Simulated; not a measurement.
Consider IrBr₂F.

Input

```
crystal:
  lattice:
    - [5.0893213507, -0.0111941416, 0.2688579811]
    - [0.0095918369, 5.1439592486, -0.0256335653]
    - [0.9339275553, 0.0722395282, 7.3897113783]
  atoms:
    - { symbol: Ir, position: [0.7682625205, 0.2504611957, 0.93207327] }
    - { symbol: Ir, position: [0.2317374795, 0.7495388043, 0.06792673] }
    - { symbol: Br, position: [0.7504575955, 0.7498120437, 0.9991404843] }
    - { symbol: Br, position: [0.2495424045, 0.2501879563, 0.0008595157] }
    - { symbol: Br, position: [0.8407480883, 0.2511414835, 0.6101729231] }
    - { symbol: Br, position: [0.1592519117, 0.7488585165, 0.3898270769] }
    - { symbol: F, position: [0.6958198402, 0.2484346618, 0.205492487] }
    - { symbol: F, position: [0.3041801598, 0.7515653382, 0.794507513] }
basis:
  ecutwfc: 420
kpoints:
  mp_grid: { grid: [6, 6, 4] }
  band_path:
    path:
      - [[0.0, 0.0, 0.0], [0.0, 0.5, 0.0]]
      - [[0.5, 0.0, 0.0], [0.0, 0.0, 0.0], [0.0, 0.0, -0.5]]
      - [[-0.5, -0.5, -0.5], [0.0, 0.0, 0.0], [-0.5, 0.0, -0.5]]
      - [[0.0, -0.5, -0.5], [0.0, 0.0, 0.0], [-0.5, 0.5, 0.0]]
    npoints: 14
hamiltonian:
  xc: pbe
scf:
  occupations: { method: gaussian, width: 0.1 }
  n_extra_bands: 20
output:
  forces: true
  stress: true
  eigenvalues: true
  populations: true
  dos: { projected: true, de: 0.02, nscf_kmesh: { grid: [8, 8, 5] } }
  bader: true
  write_density: true
  write_potential: true
  elf: true
  volumetric_format: npy
checkpoint:
  read: start.run
  write: ck
  compress: false
  write_wavefunctions: false
  write_every: 100000
```

Run with:

```sh
dft run input.yaml --threads 1 --pin off --max-ram 2560MiB --backend cpu --events-out ev --progress --plain --runs-dir out
```

Below, planes, directions and counts refer to the conventional cell (a = 5.10 Å, b = 5.14 Å, c = 7.45 Å, α = 90.29°, β = 100.23°, γ = 90.03°).

Space group P-1; a generated structure, not necessarily the stable one; computed without spin polarisation.

Computed with DFT PBE, scalar-relativistic, plane waves, PAW.

What will maps of the valence pseudo-density and electron localisation function show?

Answer. Ir–F (2.00 Å): the density is about 0.82 e/Å³ at the midpoint; the ELF peaks at about 0.75 in the valence shell of F, 0.6 Å from its nucleus, and drops to about 0.15 between the two atoms: no shared electron pair shows on this line.
Ir–Br (2.36 Å): the density is about 0.73 e/Å³ at the midpoint; the ELF is about 0.45 at the midpoint.
Ir–Br (2.59 Å): ρ at the midpoint is about 0.47 e/Å³; the ELF is about 0.35 at the midpoint.
Bader's partition of the density gives Ir +0.71, Br −0.09 to 0.00 and F −0.62 e.

Metal or insulator at this level of theory?

Answer. It is metallic or semimetallic at this level of theory: no gap opens; semilocal functionals without U, or without the true magnetic order, often close the gap of such compounds.

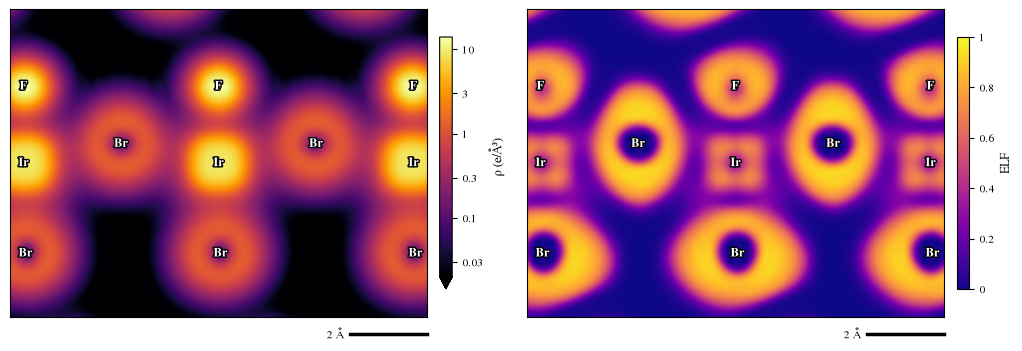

Computed valence pseudo-density and electron localisation function on the (010) plane of the conventional cell, in this order. 

Core electrons are frozen (PAW), and the valence fields are smoothed inside the atomic spheres.

The run behind this (8 atoms in its input, 3 SCF iterations) took 1.7 min of wall time on one thread of AMD EPYC 9R45 (Zen 5), with a peak memory of 1.3 GiB. The host was shared, so the time is rough. The program was a development build.
